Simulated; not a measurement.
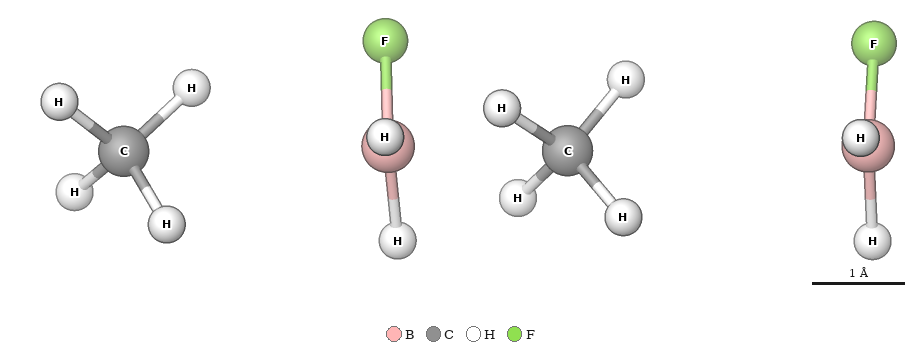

Two geometries of CH6BF, drawn at one scale. One is the start of a relaxation, the other its converged end. The picture is a ball-and-stick view, seen at a tilt.

Level of theory: UKS PBE0-D4/def2-SVP. Settings: collinear spin; force threshold 0.03 eV/Å; at most 50 steps.

### Which one is relaxed?

The right one is the relaxed one. The run was meant to prepare an end point of a later path (reaction) calculation, from a guessed geometry; whether the relaxed structure still is that end point isn't judged here. The energy falls by 0.088 eV in 6 geometry steps. Largest force component: 1.4 eV/Å at the start, 0.002 eV/Å at the end. The largest move after the best rigid fit is that of the F atom, 0.32 Å. Largest moves by element: F 0.32 Å, H 0.31 Å, B 0.22 Å, C 0.18 Å. Among the contacts that change: B–F 1.361 → 1.318 Å, C–H 1.085 → 1.098 Å. Cost: 11 s on 2 threads of Arm Neoverse V2, on a shared host, peak memory 0.16 GiB.
